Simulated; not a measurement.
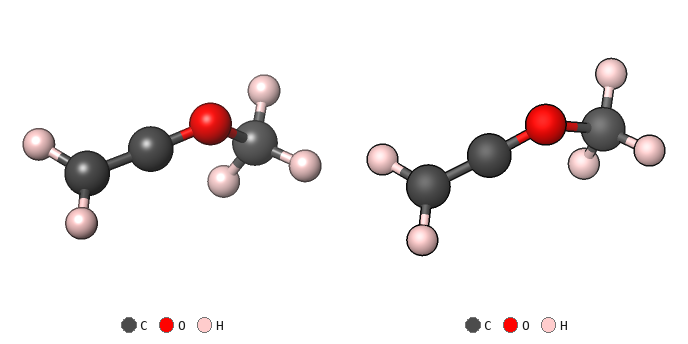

The same structure drawn twice, from different directions.

Charge +1, singlet. The geometry was computed by an optimisation with PBE0-D4/def2-TZVP. No frequency run is at hand to confirm it as a minimum.

Description:

It has 9 atoms: 3 carbon, 5 hydrogen and 1 oxygen (C₃H₅O⁺). This geometry has Cs symmetry. Coordination: 1 C trigonal planar; 1 C linear; 1 C tetrahedral; 1 O bent.

The PBE0-D4/def2-TZVP run behind this (9 atoms in its input) took 31 s on 2 threads of Arm Neoverse V1. The host was shared, and the program was a development build.
